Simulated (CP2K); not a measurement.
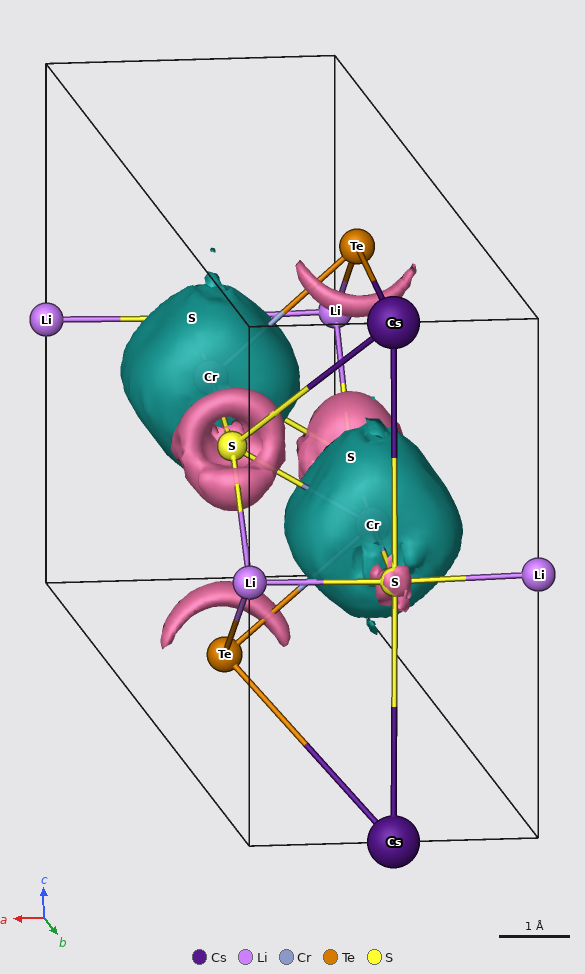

The picture shows: CsLiCr$_{2}$Te$_{2}$S$_{3}$. Isosurfaces of the magnetisation density (up minus down) at +0.04 (teal) and −0.04 e/Å³ (pink), seen at an oblique angle. Sticks mark near contacts.

Space group P1; a generated structure, not necessarily the stable one; changed on purpose from its base cell (atoms moved at random by about 0.05 A); not relaxed (largest force 0.6 eV/Å); spin-polarised.

All numbers below come from CP2K, Kohn-Sham DFT of a periodic cell, PBE, GTH-PBE with UZH-TZVP basis (short-range sets on d metals).

Core electrons are replaced by pseudopotentials, and the valence fields are smoothed inside the atomic spheres.

```cif
data_structure
_symmetry_space_group_name_H-M 'P 1'
_symmetry_Int_Tables_number 1
_cell_length_a 4.2087
_cell_length_b 7.5873
_cell_length_c 7.7091
_cell_angle_alpha 108.270
_cell_angle_beta 90.000
_cell_angle_gamma 106.102
_cell_volume 223.57
loop_
_atom_site_label
_atom_site_type_symbol
_atom_site_fract_x
_atom_site_fract_y
_atom_site_fract_z
_atom_site_occupancy
Cs1 Cs 0.49525 0.99267 0.99656 1
Li1 Li 0.99567 0.99616 0.50531 1
Cr1 Cr 0.33435 0.66284 0.43748 1
Cr2 Cr 0.67185 0.34481 0.56567 1
Te1 Te 0.81050 0.60948 0.16831 1
Te2 Te 0.19411 0.38559 0.83081 1
S1 S 0.17184 0.32354 0.39344 1
S2 S 0.83031 0.67515 0.60307 1
S3 S 0.49183 0.99507 0.49889 1
```

Q: Describe the spin distribution.

A: The spin density sits on Cr: +3.3 μB (×2) in one cell of 9 atoms, with smaller moments on other sites: Te (up to −0.33 μB) and S (up to −0.31 μB): parallel moments (a ferromagnetic arrangement) in this solution. The cell of the calculation (9 atoms) carries 5.3 μB of net spin moment.

The PBE single point behind this (9 atoms in its input) took 5.7 min of wall time on 6 MPI ranks of Arm Neoverse V2. Command: `OMP_NUM_THREADS=1 mpirun -n 6 cp2k.psmp -i cslicr2te2s3_scf.inp -o cslicr2te2s3_scf.out`. The host was shared, so the time is rough.
